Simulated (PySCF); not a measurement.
**C₅H₁₄BNO: density, localisation and related maps**

```xyz
22

C    -3.4512   -0.2342    0.9707
C    -2.3286   -0.8947    0.7260
B    -1.1291   -0.5090   -0.2520
N    -1.5141    0.9333   -0.9374
C     0.2547   -0.2423    0.5764
C     1.4938   -0.1161   -0.2998
O     2.6110    0.2139    0.5046
C     3.8175    0.2396   -0.2017
H    -3.7046    0.7057    0.4960
H    -4.2010   -0.5904    1.6624
H    -2.1996   -1.8281    1.2647
H    -0.9990   -1.2812   -1.1517
H    -2.3582    0.8290   -1.4895
H    -1.6748    1.5860   -0.1771
H    -0.7430    1.2493   -1.5146
H     0.1881    0.6625    1.1864
H     0.4394   -1.0587    1.2743
H     1.3681    0.6688   -1.0706
H     1.6812   -1.0630   -0.8279
H     3.8044    1.0003   -0.9959
H     4.5993    0.4827    0.5157
H     4.0352   -0.7342   -0.6607
```

Geometry: GFN2-xTB.

Method: PBE0/pcSseg-1, SCF density, gas phase, non-relativistic in PySCF.

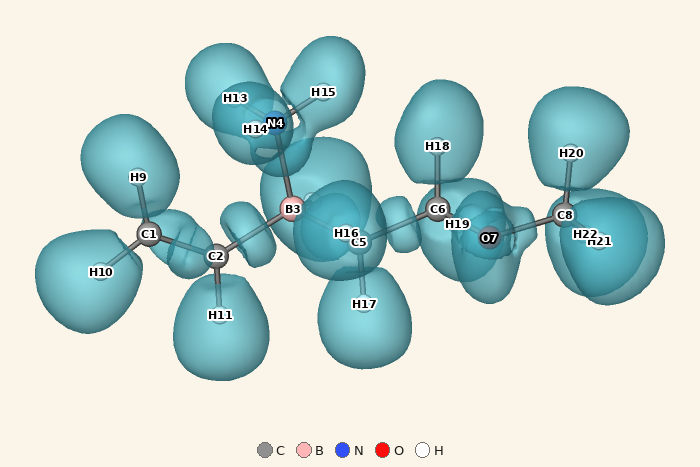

Figure 1. Isosurface of the ELF at 0.75 (cyan), seen across its widest extent. Core shells and regions of very low density are left out.

What do the ELF domains correspond to?

The surface consists of two regions between bonded B–C atoms (shared pairs), two regions between bonded C–C atoms (shared pairs), eleven regions around hydrogen nuclei, one region on O in which the atom's valence shell and bonds are merged and one joined region spread over several atoms (H, N), in which their bonds and any lone pairs are merged. Along the contacts the grid gives the following. C–C (1.33 Å): the ELF peaks at about 0.90 between the atoms; a short, multiple covalent bond. C–O (1.40 Å): the ELF peaks at about 0.90 between the atoms, as expected for a polar covalent bond.

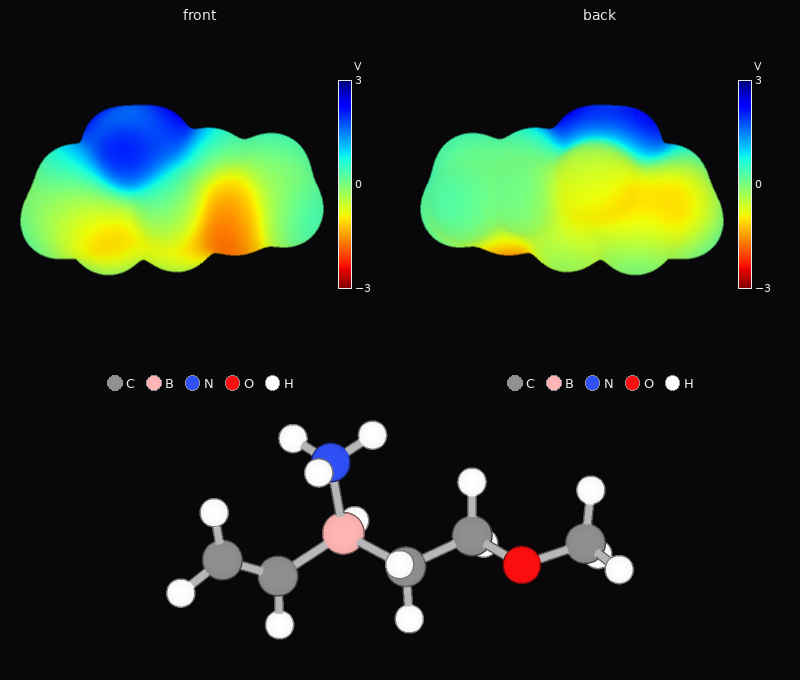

Figure 2. The electrostatic potential painted on the density surface at 0.001 e/bohr³, seen from the front and from behind; red is negative and blue positive. The bare structure is drawn below in the same view.

Where is the surface potential most negative and most positive?

The most negative region (about −1.7 V) lies over O7, the most positive (about +2.2 V) over H13 and H15. O7 is a likely acceptor of a hydrogen bond.

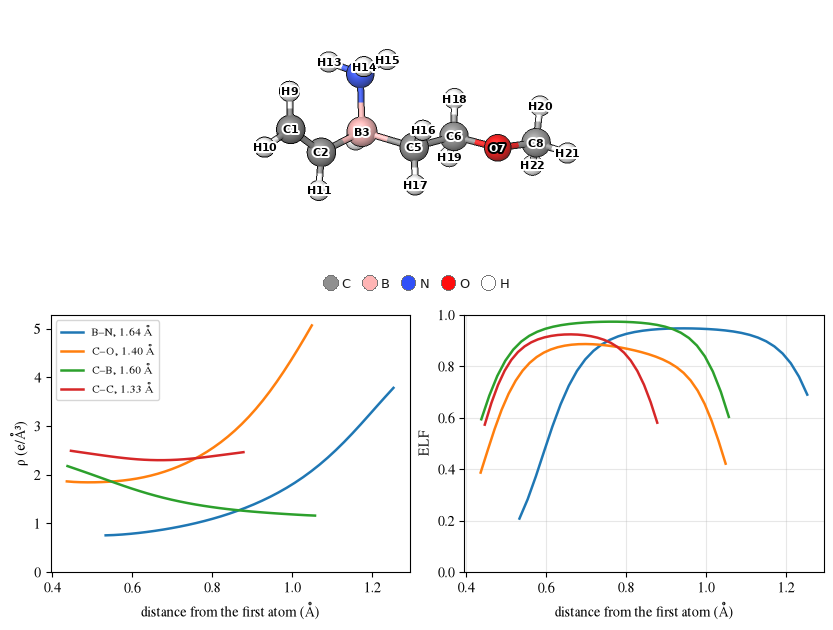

Figure 3. Total electron density and ELF along straight lines between neighbouring atoms. The curves leave out the atomic cores. The structure is drawn too.

What can be read from the curves?

B–N (1.64 Å): ρ at the midpoint is about 1.1 e/Å³; the ELF peaks at about 0.95 between the atoms; a polar covalent bond.
C–O (1.40 Å): the density is about 2.1 e/Å³ at the midpoint, with its minimum of 1.8 e/Å³ about 0.5 Å from C; the ELF peaks at about 0.90 between the atoms (a polar covalent bond).
C–B (1.60 Å): the density is about 1.3 e/Å³ at the midpoint; the ELF peaks at about 1 between the atoms: a covalent bond.
C–C (1.33 Å): ρ at the midpoint is about 2.3 e/Å³; the ELF peaks at about 0.90 between the atoms (a short, multiple covalent bond).

Timing: the PBE0/pcSseg-1 NMR shielding run behind this (22 atoms in its input) took 55 s on one thread of Arm Neoverse V1, with a peak memory of 0.93 GiB. The host was shared with other jobs, which can slow a run.
